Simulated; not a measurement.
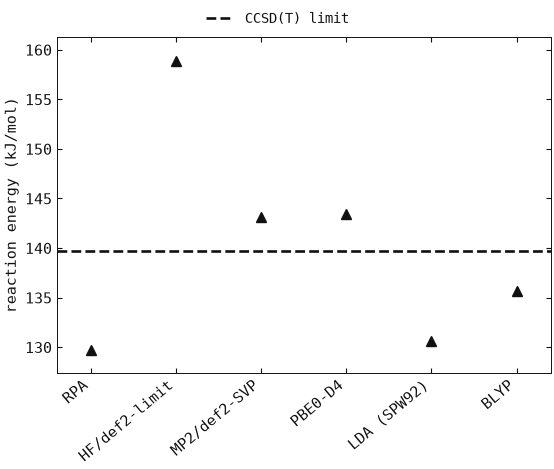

Electronic reaction energy of MgBrCl ([Cl][Mg][Br]) + NH₃ (N) → MgNH₂Br ([NH2][Mg][Br]) + HCl (Cl) (SMILES in brackets) at several levels (functionals in def2-TZVPP unless a basis is named), isolated molecules at PBE0-D4 triple-zeta geometries, minima by their frequencies, no zero-point or thermal terms. The line is frozen-core CCSD(T) at the basis limit (MP2 extrapolated from triple and quadruple zeta, plus CCSD(T) less MP2 in a smaller set). RPA holds a correlation term that converges slowly with the basis, so part of the distance to the limit is basis error. No dispersion term is added to BLYP. The distance of MP2/def2-SVP to the limit includes basis error. The limit lies 4.1 kJ/mol from CCSD(T)/def2-TZVPP, so the line itself is uncertain by a part of that.

### What range do the values span, the line included?

From 129.7 kJ/mol (RPA) to 158.9 kJ/mol (HF/def2-limit).

### What do zero-point energy and temperature add?

Zero-point change −13.4 kJ/mol; at 298.15 K and 1 bar the CCSD(T) limit plus thermal terms gives an enthalpy of reaction of 127.3 and a free energy of 125.3 kJ/mol (harmonic PBE0-D4 modes, ideal gas).

Caveats: no scalar relativity up to krypton; outer-core shells are correlated without core-valence functions, which makes the correlated values less sure.
